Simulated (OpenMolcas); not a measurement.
**A workflow on C3H7B (SMILES C=CBC)**

Wanted: a single-point energy (HF/ANO-RCC-MB), then the energy (CASSCF(2,2)/ANO-RCC-VDZP), then the energy along one coordinate (CASPT2(2,2)/ANO-RCC-VDZP), then the energy along one coordinate (SC-NEVPT2(2,2)/ANO-RCC-VDZP), then the energy along one coordinate (MC-PDFT[tPBE](2,2)/ANO-RCC-VDZP) of C3H7B. 

The calculation is run with OpenMolcas 26.06.

**1. The molecule**

C3H7B: 11 atoms, total charge 0, spin state singlet. SMILES: `C=CBC`. Geometry: relaxed at PBE0-D4/def2-TZVP. This is one conformer, not always the lowest.

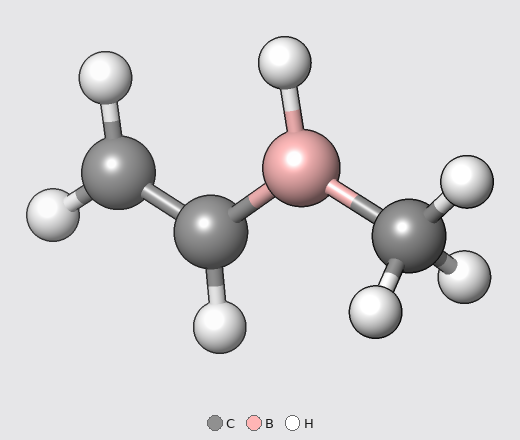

Viewed from a chosen angle; carbon grey, boron pink, hydrogen white.

**2. A single-point energy at HF/ANO-RCC-MB (DKH2) (run 1)**

mol.xyz reads:

```xyz
11

C     -1.811200     0.396800     0.970100
C     -0.942800    -0.124700     0.097600
B      0.556800     0.239600     0.148600
C      1.587000    -0.368900    -0.853000
H     -2.871700     0.158400     0.964800
H     -1.475800     1.092700     1.734300
H     -1.331100    -0.818800    -0.648500
H      0.894500     1.017600     1.001800
H      1.279900    -0.144300    -1.882900
H      2.618100    -0.040700    -0.722200
H      1.561700    -1.464800    -0.790200
```

step1.input reads:

```
&GATEWAY
  Coord=mol.xyz
  Basis=ANO-RCC-MB
  Group=NoSym

&SEWARD

&SCF
  PrOrbitals=0

&LOCALISATION
  Occupied
  Freeze
  Pipek-Mezey

&LOCALISATION
  FileOrb=$Project.LocOrb
  Virtual
  Pipek-Mezey
```

The run is started by

```
$ export MOLCAS_MEM=1860
$ pymolcas step1.input > step1.log
```

What it wrote:

```text
--- Start Module: gateway ---
[...]
--- Stop Module: gateway /rc=_RC_ALL_IS_WELL_ ---
[...]
      Basis functions           27
[...]
       Convergence after  10 Iterations
[...]
::    Total SCF energy                               -142.2208097368
[...]
      Total spin, S                                     0.0000000000
[...]
      Total electronic charge=   30.000000
      Total            charge=   -0.000000
[...]
      Dipole Moment (debye):
      Origin of the operator (angstrom)=   -0.1330    0.0236    0.0715
                   X= -7.2919E-01               Y= -2.6498E-01               Z= -1.1938E-01           Total=  7.8498E-01
      Quadrupole Moment (debye*angstrom):
[...]
--- Start Module: localisation ---
[...]
--- Stop Module: localisation /rc=_RC_ALL_IS_WELL_ ---
--- Start Module: localisation ---
[...]
--- Stop Module: localisation /rc=_RC_ALL_IS_WELL_ ---
[...]
```

It took 2.3 s on 1 thread of Intel Xeon 6975P-C (Granite Rapids), shared host; peak memory 0.38 GiB.

**3. A single-point energy at CASSCF(2,2)/ANO-RCC-VDZP (DKH2, RICD fitting) (run 2)**

mol.xyz is that of step 2.

step2.inp reads:

```
&GATEWAY
  COORD
  mol.xyz
  BASIS
  ANO-RCC-MB
  GROUP
  NoSym

&SEWARD

&RASSCF
  FILEORB
  $CurrDir/step1.LocOrb
  ALTER
  2
  1 14 15
  1 16 19
  SPIN
  1
  NACTEL
  2 0 0
  INACTIVE
  14
  RAS2
  2
  ORBLISTING
  Nothing
>>> COPY $Project.RunFile RUNFIL1
>>> COPY $Project.RasOrb INPORB

&GATEWAY
  COORD
  mol.xyz
  BASIS
  ANO-RCC-VDZP
  GROUP
  NoSym
  RICD

&SEWARD
>>> COPY $Project.RunFile RUNFIL2

&EXPBAS

&RASSCF
  FILEORB
  $Project.ExpOrb
  SPIN
  1
  NACTEL
  2 0 0
  INACTIVE
  14
  RAS2
  2
  ORBLISTING
  Nothing
  ORBAPPEAR
  Compact
```

The run is started by

```
$ export MOLCAS_MEM=1860
$ pymolcas step2.inp > step2.log
```

What it wrote:

```text
--- Start Module: gateway ---
[...]
--- Stop Module: gateway /rc=_RC_ALL_IS_WELL_ ---
[...]
      Basis functions           27
[...]
      Number of active orbitals                  2
[...]
      Spin quantum number                      0.0
[...]
      Active orbitals                            2
[...]
      Number of CSFs                             3
[...]
      Number of root(s) required                 1
[...]
      Convergence after  9 iterations
[...]
      printout of CI-coefficients larger than  0.05 for root  1
      energy=    -142.230215
      conf/sym  11     Coeff  Weight
             1  20   0.99721 0.99443
             3  02  -0.07462 0.00557
      Natural orbitals and occupation numbers for root  1
      sym 1:   1.988863   0.011137
      ************************************************************************************************************************
      *                                                    Final results                                                     *
[...]
::    RASSCF root number  1 Total energy:   -142.23021526
[...]
      Basis functions           91
[...]
--- Start Module: expbas ---
[...]
--- Stop Module: expbas /rc=_RC_ALL_IS_WELL_ ---
--- Start Module: rasscf ---
[...]
      Convergence after 13 iterations
[...]
      Natural orbitals and occupation numbers for root  1
      sym 1:   1.988724   0.011276
      ************************************************************************************************************************
      *                                                    Final results                                                     *
[...]
::    RASSCF root number  1 Total energy:   -142.45158152
[...]
      Total electronic charge=   30.000000
      Total            charge=   -0.000000
[...]
      Dipole Moment (debye):
      Origin of the operator (angstrom)=   -0.1330    0.0236    0.0715
                   X= -7.1626E-01               Y= -1.8814E-01               Z= -3.2463E-02           Total=  7.4127E-01
      Quadrupole Moment (debye*angstrom):
[...]
--- Stop Module: rasscf /rc=_RC_ALL_IS_WELL_ ---
[...]
```

Run time: 6.3 s. Hardware: 1 thread of Intel Xeon 6975P-C (Granite Rapids), shared host; peak memory 0.38 GiB.

**4. An energy scan at CASPT2(2,2)/ANO-RCC-VDZP (DKH2, RICD fitting, ipea shift 0.25 Eh, pt2 variant SS) (run 3)**

step3.input reads:

```
* C3H7B CASPT2
>>> EXPORT MOLCAS_PRINT=2
>>> COPY $CurrDir/step2.RasOrb $Project.RasOrb
>>> ForEach K in (1, 2, 3, 4, 5, 6, 7, 8, 9)

&gateway
 coord
 $CurrDir/point$K.xyz
 basis
 ANO-RCC-VDZP
 group
 NoSym
 ricd

&seward

&rasscf
 fileorb
 $Project.RasOrb
 spin
 1
 nactel
 2 0 0
 inactive
 14
 ras2
 2
 orblisting
 Nothing
 orbappear
 Compact

&caspt2
 imaginary
 0.2
 frozen
 4
>>> EndDo
```

The run is started by

```
$ export MOLCAS_MEM=1860
$ pymolcas step3.input > step3.log
```

What it wrote:

```text
[...]
      Basis functions           91
[...]
      Number of active orbitals                  2
[...]
      Spin quantum number                      0.0
[...]
      Active orbitals                            2
[...]
      Number of CSFs                             3
[...]
      Number of root(s) required                 1
[...]
      Convergence after 10 iterations
[...]
      Natural orbitals and occupation numbers for root  1
      sym 1:   1.993069   0.006931
      ************************************************************************************************************************
      *                                                    Final results                                                     *
[...]
::    RASSCF root number  1 Total energy:   -142.43050000
[...]
::    CASPT2 Root  1     Total energy:   -142.93062934
[...]
      Convergence after 12 iterations
[...]
      Natural orbitals and occupation numbers for root  1
      sym 1:   1.988726   0.011274
      ************************************************************************************************************************
      *                                                    Final results                                                     *
[...]
      Convergence after 10 iterations
[...]
      Natural orbitals and occupation numbers for root  1
      sym 1:   1.829882   0.170118
      ************************************************************************************************************************
      *                                                    Final results                                                     *
[...]
      Convergence after 10 iterations
[...]
      Natural orbitals and occupation numbers for root  1
      sym 1:   1.628779   0.371221
      ************************************************************************************************************************
      *                                                    Final results                                                     *
[...]
      Convergence after 11 iterations
[...]
      Natural orbitals and occupation numbers for root  1
      sym 1:   1.332109   0.667891
      ************************************************************************************************************************
      *                                                    Final results                                                     *
[...]
::    RASSCF root number  1 Total energy:   -142.28144655
[...]
::    CASPT2 Root  1     Total energy:   -142.75740979
[...]
      Convergence after  8 iterations
[...]
::    RASSCF root number  1 Total energy:   -142.27733399
[...]
::    CASPT2 Root  1     Total energy:   -142.75138901
[...]
```

Run time: 44 s. Hardware: 1 thread of Intel Xeon 6975P-C (Granite Rapids), shared host; peak memory 0.083 GiB.

The scan, from its lowest point:

```
B3–C2 (Å)  energy (kJ/mol)
    1.390             45.3
    1.544              0.0
    1.698             20.9
    1.930            101.7
    2.239            225.4
    2.625            352.2
    3.088            447.2
    3.706            500.1
    4.632            515.9
```

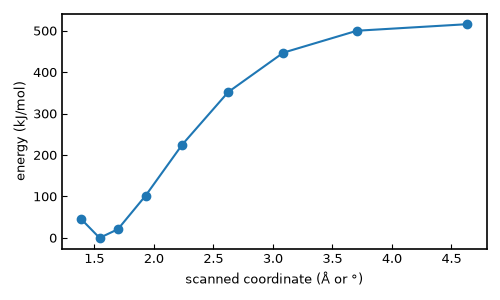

Energy along the scan.

**5. The energy along one coordinate at SC-NEVPT2(2,2)/ANO-RCC-VDZP (DKH2, RICD fitting, pt2 variant SC-NEVPT2) (run 4)**

step4.input reads:

```
* C3H7B NEVPT2
>>> EXPORT MOLCAS_PRINT=2
>>> COPY $CurrDir/step2.RasOrb $Project.RasOrb
>>> ForEach K in (1, 2, 3, 4, 5, 6, 7, 8, 9)

&GATEWAY
  Coord = $CurrDir/point$K.xyz
  Basis = ANO-RCC-VDZP
  Group = NoSym
  RICD

&SEWARD

&RASSCF
  FileOrb = $Project.RasOrb
  Spin = 1
  Nactel = 2 0 0
  Inactive = 14
  Ras2 = 2
  OrbListing = Nothing
  OrbAppear = Compact

&CASPT2
  SC-NEVPT2
  Frozen = 4
>>> EndDo
```

The run is started by

```
$ export MOLCAS_MEM=1860
$ pymolcas step4.input > step4.log
```

What it wrote:

```text
[...]
      Basis functions           91
[...]
      Number of active orbitals                  2
[...]
      Spin quantum number                      0.0
[...]
      Active orbitals                            2
[...]
      Number of CSFs                             3
[...]
      Number of root(s) required                 1
[...]
      Convergence after 10 iterations
[...]
      printout of CI-coefficients larger than  0.05 for root  1
      energy=    -142.430500
      conf/sym  11     Coeff  Weight
             1  20   0.99827 0.99653
             3  02  -0.05887 0.00347
      Natural orbitals and occupation numbers for root  1
      sym 1:   1.993069   0.006931
      ************************************************************************************************************************
      *                                                    Final results                                                     *
[...]
::    RASSCF root number  1 Total energy:   -142.43050000
[...]
      E2 (Variational):          -0.4959227840
[...]
::    SC-NEVPT2 Root  1     Total energy:   -142.92637413
[...]
      Convergence after 12 iterations
[...]
      Natural orbitals and occupation numbers for root  1
      sym 1:   1.988726   0.011274
      ************************************************************************************************************************
      *                                                    Final results                                                     *
[...]
      Convergence after 10 iterations
[...]
      Natural orbitals and occupation numbers for root  1
      sym 1:   1.829882   0.170118
      ************************************************************************************************************************
      *                                                    Final results                                                     *
[...]
      Convergence after 10 iterations
[...]
      Natural orbitals and occupation numbers for root  1
      sym 1:   1.628779   0.371221
      ************************************************************************************************************************
      *                                                    Final results                                                     *
[...]
      Convergence after 11 iterations
[...]
::    RASSCF root number  1 Total energy:   -142.28144655
[...]
::    SC-NEVPT2 Root  1     Total energy:   -142.75300380
[...]
      Convergence after  8 iterations
[...]
::    RASSCF root number  1 Total energy:   -142.27733399
[...]
      E2 (Variational):          -0.4699618465
[...]
      Reference weight:           0.84752
[...]
::    SC-NEVPT2 Root  1     Total energy:   -142.74729584
[...]
```

It took 42 s on 1 thread of Intel Xeon 6975P-C (Granite Rapids), shared host; peak memory 0.083 GiB.

The scan, from its lowest point:

```
B3–C2 (Å)  energy (kJ/mol)
    1.390             47.3
    1.544              0.0
    1.698             19.0
    1.930             97.8
    2.239            220.8
    2.625            349.8
    3.088            448.6
    3.706            502.5
    4.632            517.5
```

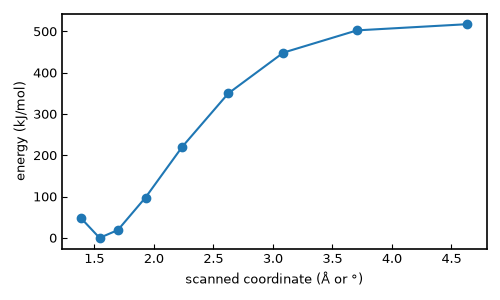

Energy along the scan.

**6. An energy scan at MC-PDFT[tPBE](2,2)/ANO-RCC-VDZP (DKH2, RICD fitting) (run 5)**

step5.inp reads:

```
>>> COPY $CurrDir/step2.RasOrb $Project.RasOrb
>>> ForEach K in (1, 2, 3, 4, 5, 6, 7, 8, 9)
&GATEWAY
COORD=$CurrDir/point$K.xyz
BASIS=ANO-RCC-VDZP
GROUP=NoSym
RICD
&SEWARD
&RASSCF
FILEORB=$Project.RasOrb
SPIN=1
NACTEL=2 0 0
INACTIVE=14
RAS2=2
ORBLISTING=Nothing
ORBAPPEAR=Compact
&MCPDFT
KSDFT=T:PBE
>>> EndDo
```

The run is started by

```
$ export MOLCAS_MEM=1860
$ pymolcas step5.inp > step5.log
```

What it wrote:

```text
--- Start Module: gateway ---
[...]
      Basis functions           91
[...]
      Number of active orbitals                  2
[...]
      Spin quantum number                      0.0
[...]
      Active orbitals                            2
[...]
      Number of CSFs                             3
[...]
      Number of root(s) required                 1
[...]
      Convergence after 10 iterations
[...]
      printout of CI-coefficients larger than  0.05 for root  1
      energy=    -142.430500
      conf/sym  11     Coeff  Weight
             1  20   0.99827 0.99653
             3  02  -0.05887 0.00347
      Natural orbitals and occupation numbers for root  1
      sym 1:   1.993069   0.006931
      ************************************************************************************************************************
      *                                                    Final results                                                     *
[...]
::    RASSCF root number  1 Total energy:   -142.43050000
[...]
::    MCPDFT root number  1 Total energy:   -143.18568980
[...]
      Convergence after 12 iterations
[...]
      Natural orbitals and occupation numbers for root  1
      sym 1:   1.988726   0.011274
      ************************************************************************************************************************
      *                                                    Final results                                                     *
[...]
      Convergence after 10 iterations
[...]
      Natural orbitals and occupation numbers for root  1
      sym 1:   1.829882   0.170118
      ************************************************************************************************************************
      *                                                    Final results                                                     *
[...]
      Convergence after 10 iterations
[...]
      Natural orbitals and occupation numbers for root  1
      sym 1:   1.628779   0.371221
      ************************************************************************************************************************
      *                                                    Final results                                                     *
[...]
      Convergence after 11 iterations
[...]
::    RASSCF root number  1 Total energy:   -142.28144655
[...]
::    MCPDFT root number  1 Total energy:   -143.00170709
[...]
      Convergence after  8 iterations
[...]
::    RASSCF root number  1 Total energy:   -142.27733399
[...]
      Total electronic charge=   30.000000
      Total            charge=   -0.000000
[...]
::    MCPDFT root number  1 Total energy:   -142.99534626
[...]
```

It took 55 s on 1 thread of Intel Xeon 6975P-C (Granite Rapids), shared host; peak memory 0.083 GiB.

The scan, from its lowest point:

| B3–C2 (Å) | energy (kJ/mol) |
| --- | --- |
| 1.390 | 42.5 |
| 1.544 | 0.0 |
| 1.698 | 21.6 |
| 1.930 | 102.2 |
| 2.239 | 226.2 |
| 2.625 | 357.5 |
| 3.088 | 463.3 |
| 3.706 | 525.6 |
| 4.632 | 542.3 |

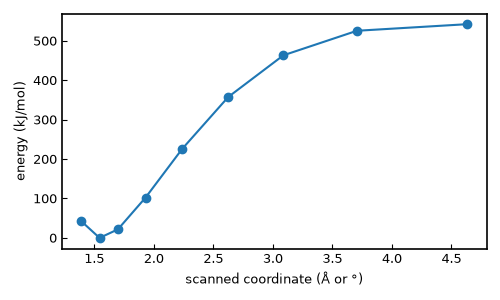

Energy along the scan.

**7. What came out**

| quantity | value |
| --- | --- |
| run 1, HF/ANO-RCC-MB: total energy | -142.22081 Eh |
| run 1, HF/ANO-RCC-MB: dipole moment | 0.78 D |
| run 1, HF/ANO-RCC-MB: HOMO energy | -12.01 eV |
| run 1, HF/ANO-RCC-MB: LUMO energy | 1.72 eV |
| run 1, HF/ANO-RCC-MB: HOMO–LUMO gap | 13.73 eV |
| run 2, CASSCF(2,2)/ANO-RCC-VDZP: total energy | -142.45158 Eh |
| run 2, CASSCF(2,2)/ANO-RCC-VDZP: dipole moment (CASSCF density) | 0.74 D |
| run 3, CASPT2(2,2)/ANO-RCC-VDZP: lowest energy of the scan | -142.94790 Eh |
| run 4, SC-NEVPT2(2,2)/ANO-RCC-VDZP: lowest energy of the scan | -142.94439 Eh |
| run 5, MC-PDFT[tPBE](2,2)/ANO-RCC-VDZP: lowest energy of the scan | -143.20188 Eh |
